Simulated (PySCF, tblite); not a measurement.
# C4H13NSeSi2: geometry, infrared bands and NMR shifts

Wanted: the infrared bands and NMR shifts of C4H13NSeSi2 (`C=C([Se]C)[Si@H](C)[SiH2]N`), by calculation.

The runs use tblite 0.8.0 and PySCF 2.14.0, with density-fitted response routines of our own; the level of theory stands in each step. All values are computed, except where a source is named. Atoms are numbered from 0 throughout.

### Step 1. The molecule as given

21 atoms, charge 0, multiplicity 1; geometry from: force field or distance geometry start.

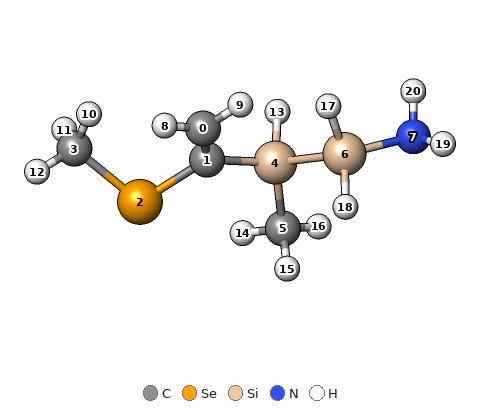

As it starts; carbon grey, selenium orange, silicon light orange, nitrogen blue, hydrogen white, atoms numbered.

### Step 2. Geometry optimisation with GFN2-xTB

The job: settings as JSON, then the geometry in Å.

```
{"job": {"kind": "relax", "xc": "GFN2-xTB", "basis": "xTB"}, "charge": 0, "multiplicity": 1}
C     -1.124300     1.403900     0.351000
C     -0.933600     0.093400     0.193200
Se    -2.367000    -1.061400     0.715700
C     -4.012000    -0.187700     0.040900
Si     0.670700    -0.549600    -0.452100
C      1.024800    -2.298100     0.060200
Si     2.211600     0.900900     0.265800
N      3.776900     0.758800    -0.574700
H     -2.030600     1.828500     0.730100
H     -0.327100     2.070600     0.072500
H     -3.773300     0.871400    -0.158900
H     -4.269900    -0.693400    -0.906500
H     -4.832200    -0.235500     0.805700
H      0.621100    -0.513600    -1.942500
H      0.120200    -2.891600    -0.163300
H      1.204300    -2.383700     1.174000
H      1.859500    -2.767000    -0.492100
H      1.706500     2.250300    -0.002500
H      2.339400     0.779200     1.738900
H      4.458500     1.319200     0.009500
H      3.667800     1.322500    -1.465600
```

The run is started by

```
$ OMP_NUM_THREADS=1 python probes_run.py task.json out
```

This one command runs all jobs of the session in turn.

Output:

```text
step      E/eV     max force
  0    -671.24078    2.159
  1    -671.47810    1.068
  2    -671.55803    0.838
  3    -671.59923    0.626
  4    -671.65730    0.567
  5    -671.69494    0.478
  6    -671.72300    0.492
  7    -671.75038    0.394
  8    -671.77020    0.327
  9    -671.78419    0.263
 10    -671.79595    0.288
 11    -671.80848    0.304
 12    -671.81932    0.234
 13    -671.82722    0.206
 14    -671.83408    0.224
 15    -671.84185    0.253
 16    -671.85045    0.253
 17    -671.85779    0.201
 18    -671.86271    0.169
 19    -671.86646    0.159
 20    -671.87092    0.185
 21    -671.87643    0.221
 22    -671.88189    0.212
 23    -671.88666    0.210
 24    -671.89149    0.179
 25    -671.89715    0.199
 26    -671.90432    0.263
 27    -671.91300    0.360
 28    -671.92186    0.395
 29    -671.93010    0.323
 30    -671.93740    0.188
 31    -671.94321    0.191
 32    -671.94767    0.218
 33    -671.95183    0.148
 34    -671.95611    0.139
 35    -671.95968    0.165
 36    -671.96443    0.189
 37    -671.96917    0.193
 38    -671.97334    0.162
 39    -671.97645    0.115
 40    -671.97863    0.149
 41    -671.98031    0.098
 42    -671.98179    0.085
 43    -671.98351    0.108
 44    -671.98550    0.094
 45    -671.98739    0.102
 46    -671.98887    0.085
 47    -671.99019    0.082
 48    -671.99147    0.084
 49    -671.99304    0.105
 50    -671.99481    0.114
 51    -671.99650    0.083
 52    -671.99797    0.089
 53    -671.99953    0.100
 54    -672.00126    0.124
 55    -672.00366    0.130
 56    -672.00611    0.121
 57    -672.00865    0.118
 58    -672.01086    0.135
 59    -672.01384    0.140
 60    -672.01724    0.187
 61    -672.02108    0.165
 62    -672.02335    0.106
 63    -672.02521    0.097
 64    -672.02696    0.132
 65    -672.03055    0.194
 66    -672.03395    0.199
 67    -672.03760    0.145
 68    -672.04061    0.133
 69    -672.04391    0.129
 70    -672.04678    0.153
 71    -672.04688    0.268
 72    -672.05018    0.106
 73    -672.05095    0.052
 74    -672.05180    0.053
 75    -672.05249    0.074
 76    -672.05368    0.088
 77    -672.05476    0.074
 78    -672.05560    0.067
 79    -672.05612    0.051
 80    -672.05654    0.042
 81    -672.05700    0.046
 82    -672.05752    0.049
 83    -672.05799    0.048
 84    -672.05834    0.045
 85    -672.05865    0.049
 86    -672.05900    0.047
 87    -672.05939    0.050
 88    -672.05966    0.030
 89    -672.05980    0.026
 90    -672.05994    0.026
 91    -672.06018    0.035
 92    -672.06053    0.050
 93    -672.06091    0.042
 94    -672.06117    0.031
 95    -672.06131    0.028
 96    -672.06142    0.025
 97    -672.06152    0.024
 98    -672.06159    0.015
 99    -672.06163    0.013
100    -672.06167    0.013
101    -672.06173    0.017
102    -672.06180    0.021
103    -672.06187    0.020
104    -672.06191    0.016
105    -672.06195    0.015
106    -672.06200    0.017
107    -672.06206    0.019
108    -672.06212    0.019
109    -672.06217    0.015
110    -672.06220    0.010
111    -672.06222    0.010
```

The steps of the relaxation: (not every step is listed)

| step | energy from step 0 (eV) | largest force (eV/Å) |
| --- | --- | --- |
| 0 | 0.0000 | 2.1591 |
| 1 | -0.2373 | 1.0678 |
| 2 | -0.3173 | 0.8382 |
| 3 | -0.3585 | 0.6256 |
| 4 | -0.4165 | 0.5668 |
| 5 | -0.4542 | 0.4783 |
| 6 | -0.4822 | 0.4923 |
| 7 | -0.5096 | 0.3941 |
| 8 | -0.5294 | 0.3271 |
| 17 | -0.6170 | 0.2013 |
| 26 | -0.6635 | 0.2633 |
| 35 | -0.7189 | 0.1651 |
| 44 | -0.7447 | 0.0944 |
| 53 | -0.7588 | 0.0996 |
| 62 | -0.7826 | 0.1056 |
| 71 | -0.8061 | 0.2680 |
| 80 | -0.8158 | 0.0416 |
| 89 | -0.8190 | 0.0260 |
| 98 | -0.8208 | 0.0149 |
| 106 | -0.8212 | 0.0167 |
| 107 | -0.8213 | 0.0185 |
| 108 | -0.8213 | 0.0188 |
| 109 | -0.8214 | 0.0147 |
| 110 | -0.8214 | 0.0105 |
| 111 | -0.8214 | 0.0099 |

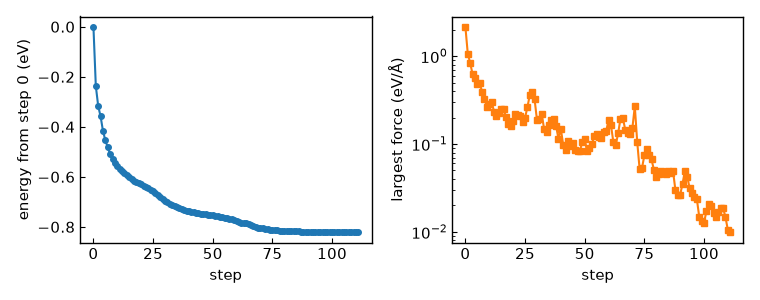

Energy and largest force along the relaxation.

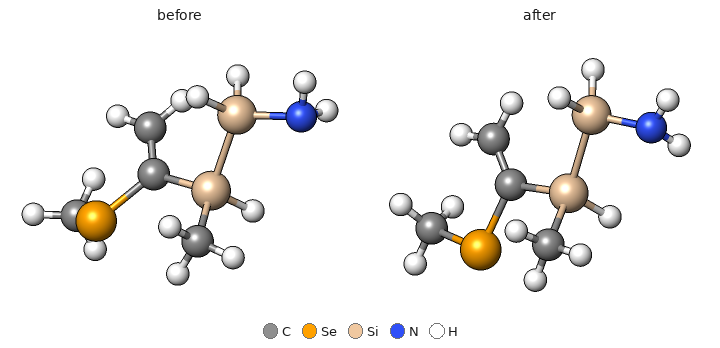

The geometry before (left) and after (right).

Distances of close pairs at the start and the end, largest changes first:

| bond | before (Å) | after (Å) | change (Å) |
| --- | --- | --- | --- |
| Si4–Si6 | 2.235 | 2.310 | +0.075 |
| C1–Si4 | 1.845 | 1.906 | +0.061 |
| Si6–N7 | 1.782 | 1.725 | -0.057 |
| N7–H20 | 1.060 | 1.007 | -0.053 |
| N7–H19 | 1.058 | 1.007 | -0.051 |
| Si4–C5 | 1.856 | 1.905 | +0.049 |
| C5–H15 | 1.131 | 1.087 | -0.044 |
| C3–H12 | 1.122 | 1.088 | -0.035 |

The next job starts from the end point, and lists it.

### Step 3. Harmonic vibrations with GFN2-xTB

The job: settings as JSON, then the geometry in Å.

```
{"job": {"kind": "ir", "xc": "GFN2-xTB", "basis": "xTB"}, "charge": 0, "multiplicity": 1}
C     -1.344914     1.355731     0.481971
C     -1.022471     0.172049    -0.021875
Se    -2.330076    -1.186657    -0.366229
C     -4.008093    -0.254727    -0.029116
Si     0.742106    -0.351895    -0.514948
C      0.967514    -2.137389     0.109861
Si     2.321785     1.096299     0.346002
N      3.774059     0.676638    -0.484821
H     -2.350482     1.647854     0.741800
H     -0.584220     2.098890     0.659208
H     -4.064705     0.626465    -0.663505
H     -4.803802    -0.949845    -0.284505
H     -4.079352     0.016833     1.021844
H      0.699834    -0.416094    -1.996647
H      0.168878    -2.778004    -0.260096
H      0.940870    -2.178016     1.195968
H      1.914918    -2.558413    -0.212381
H      1.980535     2.528775     0.214755
H      2.676647     0.912719     1.757842
H      4.638301     1.114419    -0.208691
H      3.753749     0.581309    -1.486909
```

Output:

```text
mode    cm-1     km/mol
  1     -11.0      1.30
  2      16.1      0.30
  3      49.4      2.08
  4      79.5      0.21
  5     116.3      0.51
  6     130.7      3.07
  7     139.8      0.78
  8     145.7      1.15
  9     173.8      3.69
 10     192.0      0.53
 11     214.7      1.02
 12     222.2     18.61
 13     321.8      6.45
 14     355.4     18.96
 15     424.9     17.74
 16     443.3      1.30
 17     473.9      5.28
 18     528.6    155.01
 19     565.7     50.26
 20     591.6     62.44
 21     604.4    168.16
 22     627.8    145.91
 23     659.4     95.03
 24     703.8    171.74
 25     710.5     21.01
 26     749.7     71.42
 27     813.3    257.22
 28     818.1    152.81
 29     823.0     36.69
 30     844.3    150.04
 31     863.2     15.09
 32     867.3     31.42
 33     872.9     23.30
 34     891.8    148.51
 35    1063.0     22.92
 36    1278.2     12.37
 37    1361.9     10.50
 38    1404.3      2.48
 39    1438.9      4.21
 40    1446.4      8.23
 41    1473.0      0.97
 42    1477.0      0.35
 43    1535.0     46.72
 44    1626.9     35.79
 45    2071.6    268.05
 46    2101.9    385.59
 47    2211.8    284.72
 48    2998.4      7.14
 49    3008.8     24.06
 50    3010.3     27.59
 51    3026.2     11.37
 52    3027.2     17.04
 53    3043.7     23.60
 54    3076.7     23.64
 55    3092.7     47.33
 56    3472.9      0.52
 57    3506.5      4.91
```

Which atoms move in the most intense modes:

| cm⁻¹ | km/mol | atoms |
| --- | --- | --- |
| 529 | 155.0 | H19 41 %, H20 33 %, N7 17 % |
| 604 | 168.2 | H13 63 %, H17 11 % |
| 704 | 171.7 | H17 44 %, H18 23 % |
| 813 | 257.2 | H16 27 %, H14 26 %, C5 13 % |
| 818 | 152.8 | H15 36 %, C5 15 %, H16 14 %, H14 12 % |
| 2072 | 268.1 | H13 96 % |
| 2102 | 385.6 | H17 94 % |
| 2212 | 284.7 | H18 94 % |

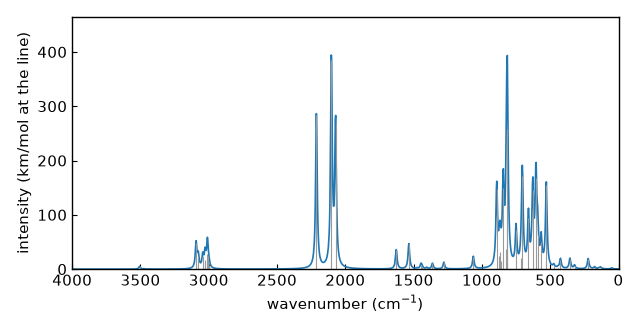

The infrared spectrum from these modes, unscaled. Lines are broadened to a width of 14 cm⁻¹ (Lorentzian).

### Step 4. Nuclear shieldings: PBE0/pcSseg-1

The job, as its differences from that of step 3:

```diff
@@ -1,2 +1,2 @@
-{"job": {"kind": "ir", "xc": "GFN2-xTB", "basis": "xTB"}, "charge": 0, "multiplicity": 1}
+{"job": {"kind": "nmr", "xc": "PBE0", "basis": "pcSseg-1"}, "charge": 0, "multiplicity": 1}
 C     -1.344914     1.355731     0.481971
```

Level: GIAO PBE0/pcSseg-1 NMR shielding, non-relativistic, gas phase.

Output:

```text
coarse grid: 78136 points
cycle   1  E = -3194.3662574980  dE = -4.914e-01  |g| = 8.656e-01  |ddm| = 4.243e+00
cycle   2  E = -3194.3249916305  dE =  4.127e-02  |g| = 8.157e-01  |ddm| = 1.159e+00
cycle   3  E = -3194.4451481510  dE = -1.202e-01  |g| = 1.779e-01  |ddm| = 8.422e-01
cycle   4  E = -3194.4522637192  dE = -7.116e-03  |g| = 3.760e-02  |ddm| = 2.002e-01
cycle   5  E = -3194.4525290159  dE = -2.653e-04  |g| = 1.375e-02  |ddm| = 4.709e-02
cycle   6  E = -3194.4525746382  dE = -4.562e-05  |g| = 3.800e-03  |ddm| = 1.415e-02
cycle   7  E = -3194.4525776773  dE = -3.039e-06  |g| = 1.461e-03  |ddm| = 4.143e-03
final grid: 162592 points
cycle   8  E = -3194.4525798329  dE =  9.287e-07  |g| = 2.427e-03  |ddm| = 3.914e-03
cycle   9  E = -3194.4525763977  dE =  3.435e-06  |g| = 4.350e-03  |ddm| = 5.821e-03
cycle  10  E = -3194.4525813630  dE = -4.965e-06  |g| = 3.363e-04  |ddm| = 3.798e-03
cycle  11  E = -3194.4525813918  dE = -2.884e-08  |g| = 2.520e-05  |ddm| = 3.037e-04
cycle  12  E = -3194.4525813919  dE = -9.231e-11  |g| = 4.888e-06  |ddm| = 2.569e-05
converged SCF energy = -3194.4525813919

GIAO shielding tensors (ppm)
atom      isotropic    diamagn.    paramagn.     s11        s22        s33       span
  0 C       60.792     255.106    -194.314    -46.579     68.038    160.917    207.496
  1 C       26.226     264.482    -238.256    -74.219      1.098    151.799    226.018
  2 Se    1504.320    3000.535   -1496.215   1092.192   1406.004   2014.762    922.570
  3 C      172.752     249.169     -76.417    164.799    167.860    185.597     20.798
  4 Si     392.506     883.311    -490.805    352.638    403.217    421.665     69.027
  5 C      191.316     254.395     -63.080    187.469    191.100    195.377      7.908
  6 Si     402.990     880.240    -477.250    359.168    378.783    471.019    111.851
  7 N      272.561     314.060     -41.499    231.146    266.941    319.597     88.451
  8 H       26.216      33.736      -7.520     23.074     24.057     31.516      8.442
  9 H       25.896      33.982      -8.086     22.919     24.394     30.376      7.457
 10 H       29.602      30.356      -0.754     23.910     26.946     37.951     14.041
 11 H       29.768      28.044       1.724     23.956     26.598     38.751     14.795
 12 H       29.486      30.433      -0.946     23.694     26.721     38.044     14.350
 13 H       27.033      31.094      -4.061     23.621     26.216     31.261      7.640
 14 H       30.909      31.727      -0.818     24.342     31.239     37.147     12.805
 15 H       31.462      32.091      -0.629     28.083     28.334     37.970      9.887
 16 H       31.387      30.110       1.278     26.174     28.684     39.304     13.130
 17 H       26.370      30.784      -4.414     21.636     25.939     31.535      9.899
 18 H       26.768      30.428      -3.660     24.017     25.657     30.630      6.614
 19 H       31.825      27.102       4.723     23.344     27.376     44.754     21.410
 20 H       32.237      30.978       1.259     24.155     29.823     42.732     18.577
```

It took 3.1 min on 1 thread of Intel Xeon at 2.50GHz, shared host; peak memory 1.2 GiB.

The references, computed at this level on geometries of the same kind, shield at (ppm): ¹H TMS 31.72, ¹³C TMS 186.9, ²⁹Si TMS 349.2, ¹⁵N NH3 267.7, ⁷⁷Se Me2Se 1758. Their shielding less the atom's gives the shift. The references are single molecules in the gas phase, so shifts against H2O, NH3, PH3, H3PO4 or CFCl3 are not on the usual liquid scales and can be off by tens of ppm. Atoms listed in one row are averaged.

| atoms | environment | σ (ppm) | δ (ppm) |
| --- | --- | --- | --- |
| C1 | fully substituted alkene carbon | 26.2 | 160.7 |
| C0 | terminal =CH2 carbon | 60.8 | 126.1 |
| C3 | methyl carbon bonded to Se | 172.8 | 14.2 |
| C5 | methyl carbon bonded to Si | 191.3 | -4.4 |
| H9 | hydrogen on a terminal =CH2 carbon | 25.90 | 5.82 |
| H8 | hydrogen on a terminal =CH2 carbon | 26.22 | 5.50 |
| H17 | hydrogen on a silicon bonded to N, Si | 26.37 | 5.35 |
| H18 | hydrogen on a silicon bonded to N, Si | 26.77 | 4.95 |
| H13 | hydrogen on a silicon bonded to 2 C, Si | 27.03 | 4.68 |
| H10, H11, H12 | hydrogen on a methyl carbon bonded to Se | 29.62 | 2.10 |
| H14, H15, H16 | hydrogen on a methyl carbon bonded to Si | 31.25 | 0.46 |
| H19, H20 | hydrogen on a nitrogen bonded to Si | 32.03 | -0.31 |
| Se2 | selenium bonded to 2 C | 1504 | 254 |
| Si4 | silicon bonded to 2 C, Si, H | 392.5 | -43.3 |
| Si6 | silicon bonded to N, Si, 2 H | 403.0 | -53.8 |
| N7 | nitrogen bonded to Si, 2 H | 272.6 | -4.8 |

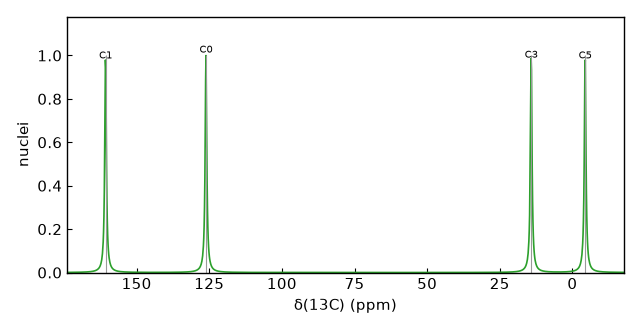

¹³C lines at the computed shifts, without couplings. Lines are broadened to a width of 0.66 ppm (Lorentzian).

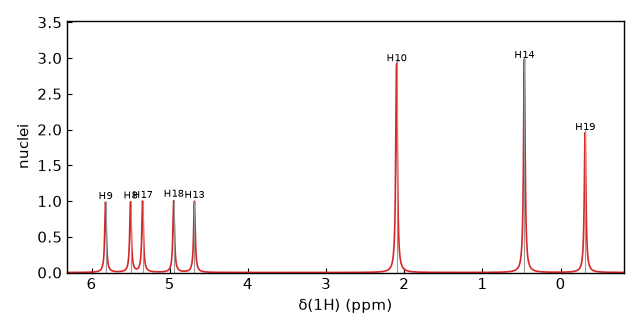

¹H lines at the computed shifts, without couplings. Lines are broadened to a width of 0.02 ppm (Lorentzian).

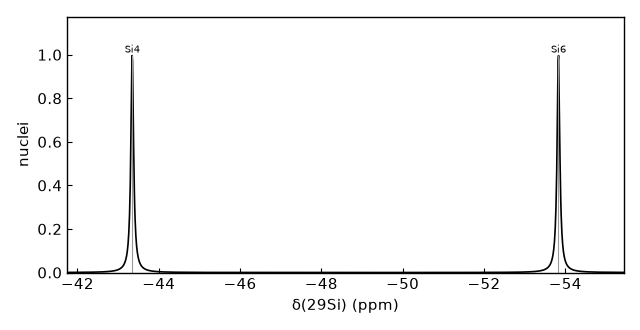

²⁹Si lines at the computed shifts, without couplings. Lines are broadened to a width of 0.08 ppm (Lorentzian).

The run also stored atomic charges by several schemes (e):

| atoms | Mulliken | IAO | Hirshfeld | ESP fit |
| --- | --- | --- | --- | --- |
| C0 | -0.10 | -0.33 | -0.12 | -0.18 |
| C1 | -0.58 | -0.37 | -0.12 | -0.31 |
| Se2 | -0.04 | 0.19 | 0.06 | -0.03 |
| C3 | -0.36 | -0.54 | -0.13 | -0.53 |
| Si4 | 0.57 | 0.60 | 0.27 | 0.45 |
| C5 | -0.62 | -0.70 | -0.21 | -0.54 |
| Si6 | 0.47 | 0.61 | 0.28 | 0.51 |
| N7 | -0.63 | -0.84 | -0.32 | -1.02 |

Hirshfeld charges:

C0 -0.12; C1 -0.12; Se2 0.06; C3 -0.13; Si4 0.27; C5 -0.21; Si6 0.28; N7 -0.32; H8 0.04; H9 0.04; H10 0.04; H11 0.05; H12 0.04; H13 -0.08; H14 0.03; H15 0.04; H16 0.04; H17 -0.10; H18 -0.08; H19 0.12; H20 0.11

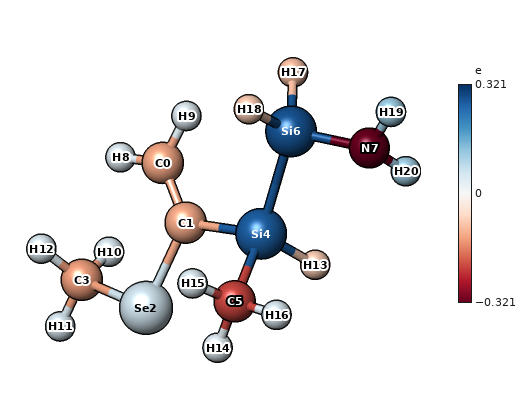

Hirshfeld charges, as colours on the atoms.

Mayer bond orders: C0–C1 1.91, C1–Se2 1.06, Se2–C3 1.04, C1–Si4 0.76, Si4–C5 0.96, Si4–Si6 0.92, Si6–N7 1.03.

### Step 5. Results

| quantity | value |
| --- | --- |
| strongest single infrared mode (GFN2-xTB) | 2102 cm⁻¹, 386 km/mol |
| zero-point energy (GFN2-xTB) | 96.9 kcal/mol |
| ¹³C shifts against TMS (PBE0/pcSseg-1) | 160.7, 126.1, 14.2, -4.4 ppm |
| ¹H shifts against TMS (PBE0/pcSseg-1, means over atoms taken as alike) | 5.82, 5.50, 5.35, 4.95, 4.68, 2.10, 0.46, -0.31 ppm |
| ⁷⁷Se shifts against Me2Se (PBE0/pcSseg-1) | 254 ppm |
| ²⁹Si shifts against TMS (PBE0/pcSseg-1) | -43.3, -53.8 ppm |
| ¹⁵N shifts against NH3 (PBE0/pcSseg-1) | -4.8 ppm |

What this shows: Relaxing lowered the energy by 0.821 eV in 111 steps; the close pair that moved most is Si4–Si6, from 2.235 to 2.310 Å. The lowest mode is slightly imaginary (11i cm⁻¹), a soft motion within the noise of the Hessian, so the minimum is not strictly shown. The strongest single mode, at 2102 cm⁻¹, moves mainly H17. GFN2-xTB is a fitted tight-binding method: band positions and strengths are rough. Its intensities can rank the bands wrongly. C1 (fully substituted alkene carbon) lies farthest downfield among carbon, at 160.7 ppm; an sp2 carbon of a C=C bond. At PBE0/pcSseg-1: The largest span, 923 ppm, is at Se2, where the paramagnetic term is -1496 ppm. Spin-orbit coupling is left out, which matters for shieldings and couplings at and beside the heavy atoms.
